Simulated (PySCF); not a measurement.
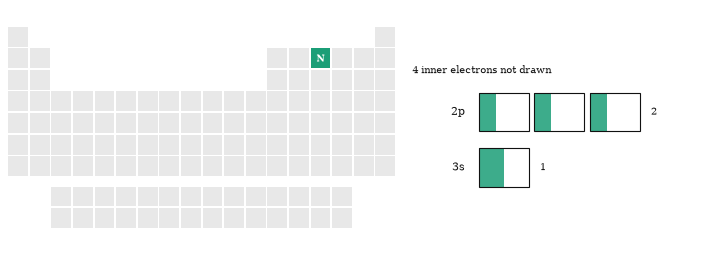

*Left, the place of nitrogen in the periodic table; right, the outer shells of the nominal configuration: a box for each of the 2l + 1 orbitals, shaded by the share of the shell that is filled, with the electron count at the right.*

## Atomic calculation, with input and output: N

- system: N, configuration 1s2 2s2 2p2 3s1, multiplicity 4.
- method: unrestricted HF, ANO-RCC-VTZP, spin-free X2C-1e, Gaussian nucleus (PySCF)

**Output (extracts)**
```
damping factor = 0
level_shift factor = 0
DIIS = <class 'pyscf.scf.diis.CDIIS'>
diis_start_cycle = 1
diis_space = 10
diis_damp = 0
SCF conv_tol = 1e-09
SCF conv_tol_grad = None
number electrons alpha = 5  beta = 2
cycle= 1 E= -53.8775772938395  delta_E= -0.0037  |g|= 0.0246  |ddm|= 0.0467
cycle= 2 E= -53.8778593691011  delta_E= -0.000282  |g|= 0.00697  |ddm|= 0.0142
cycle= 3 E= -53.8778888665117  delta_E= -2.95e-05  |g|= 0.000466  |ddm|= 0.00657
cycle= 4 E= -53.8778892019506  delta_E= -3.35e-07  |g|= 0.0001  |ddm|= 0.000909
cycle= 5 E= -53.8778892184829  delta_E= -1.65e-08  |g|= 7.07e-06  |ddm|= 0.000243
cycle= 6 E= -53.8778892185189  delta_E= -3.6e-11  |g|= 1.25e-06  |ddm|= 8.05e-06
converged SCF energy = -53.8778892185189  <S^2> = 3.7544454  2S+1 = 4.0022221
```

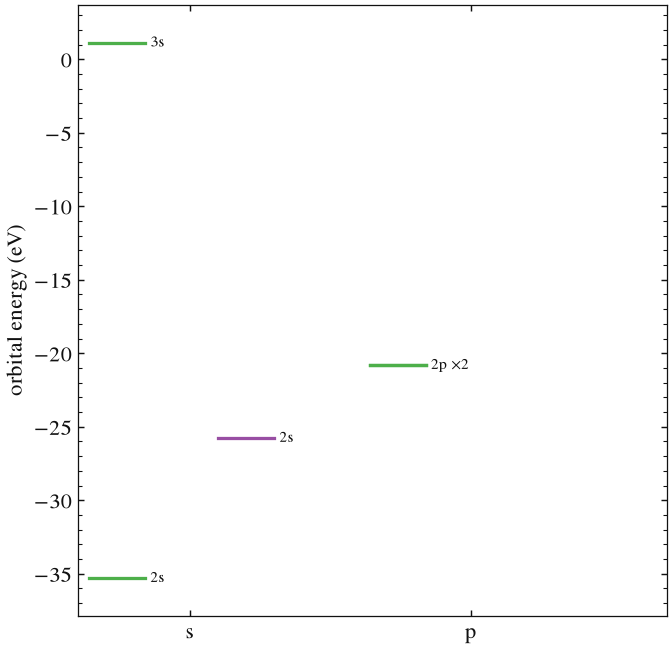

*Orbital energies of the mean field, from the top down to −35.3 eV, by angular momentum, α spin at the left of each column and β at the right; ×n counts the orbitals under one label. Empty levels that the record names by l alone aren't drawn.*

The highest filled orbital is 3s α at 1.13 eV, the lowest empty one p α at −3.65 eV. A filled level above zero isn't a property of the atom (see the remarks).

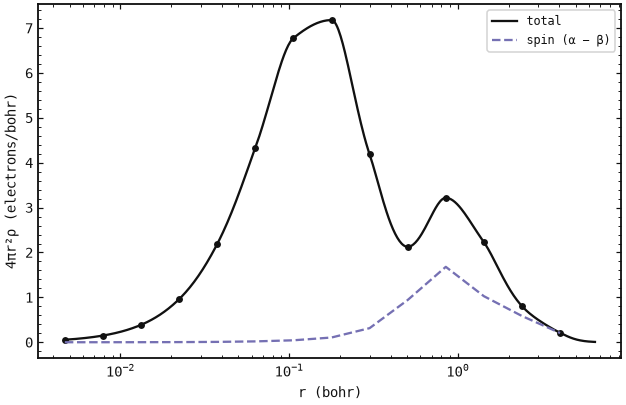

*Spherically averaged radial density 4πr²ρ of the mean field and its spin part; markers are the stored points, which are sparse, and the line is a monotone interpolation between them.*

The largest stored value is 7.18 electrons/bohr at r = 0.18 bohr. Root-mean-square radii of the shells: 1s 0.265, 2s 1.38, 2p 1.44, 3s 3.20 bohr. That of 3s is set by the basis, since the level lies above zero.

**Input file**
```python
from pyscf import gto, scf, dft, mp, cc
import basis_set_exchange as bse
mol = gto.M(atom="N 0 0 0", charge=0, spin=3, symmetry="D2h",
            basis=gto.basis.parse(bse.get_basis("ANO-RCC-VTZP", elements=["N"], fmt="nwchem")),
            nucmod="G")
mf = scf.UHF(mol).sfx2c1e()
mf.irrep_nelec = {'Ag': (3, 2), 'B1u': (1, 0), 'B2u': (1, 0)}
mf.kernel()
```

The script is an equivalent of what the driver set up; the driver started from orbitals of its own, so the log can be shorter than this script's would be, and it computed the properties (radii, ⟨L²⟩, response) afterwards. It held the occupations shell by shell, which the script's counts by irreducible representation don't always enforce.

**Summary**

- outcome: converged; a filled orbital lies above zero
- total energy: −53.877889 hartree
- ⟨S²⟩: 3.754
- ⟨L²⟩: 2.01
- SCF iterations: 6
- hardware: 1 CPU thread, shared host

**Remarks**

The highest filled orbital (3s, 1.13 eV) lies above zero. In Hartree–Fock a filled orbital of a neutral or positive species feels an attractive Coulomb tail and is bound, so this shows that the basis lacks functions of the right size for that shell. Its level and radius, and the total energy, are faults of the basis and not properties of the atom. The driver held the occupations shell by shell, and empty p levels lie below the filled 3s. This is not the ground configuration of the species.
